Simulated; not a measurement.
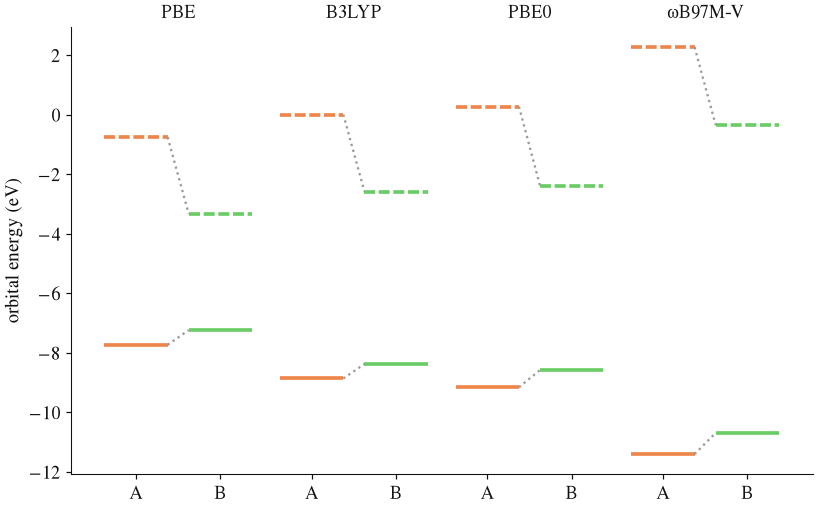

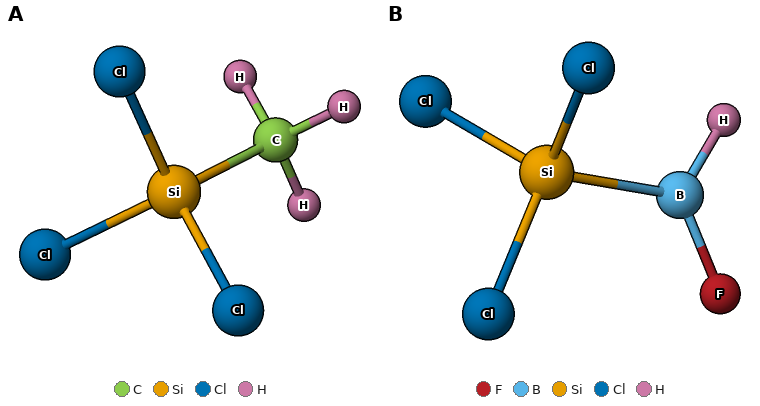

One change: A, CH₃Cl₃Si (SMILES C[Si](Cl)(Cl)Cl), becomes B, BSiHCl₃F (SMILES FB[Si](Cl)(Cl)Cl). CH₃ on Si is replaced by BHF (bound through B). HOMO (solid) and LUMO (dashed) computed in def2-TZVPP at PBE0-D4/def2-TZVP geometries, both minima by their frequencies, gas phase. Empty levels above zero depend strongly on the basis.

**What does the change do to HOMO and LUMO?**

PBE: the HOMO rises by 0.50 eV, the LUMO falls by 2.58 eV, and the separation goes from 6.98 to 3.90 eV. B3LYP: the HOMO rises by 0.49 eV, the LUMO falls by 2.59 eV, and the separation goes from 8.87 to 5.80 eV. PBE0: the HOMO rises by 0.58 eV, the LUMO falls by 2.66 eV, and the separation goes from 9.43 to 6.18 eV. ωB97M-V: the HOMO rises by 0.71 eV, the LUMO falls by 2.62 eV, and the separation goes from 13.67 to 10.33 eV.

**Do the functionals agree on the effect?**

They agree on the direction for both levels; the HOMO shift lies between 0.49 and 0.71 eV and the LUMO shift between −2.66 and −2.58 eV, while the separations themselves differ by up to 6.7 eV between functionals.
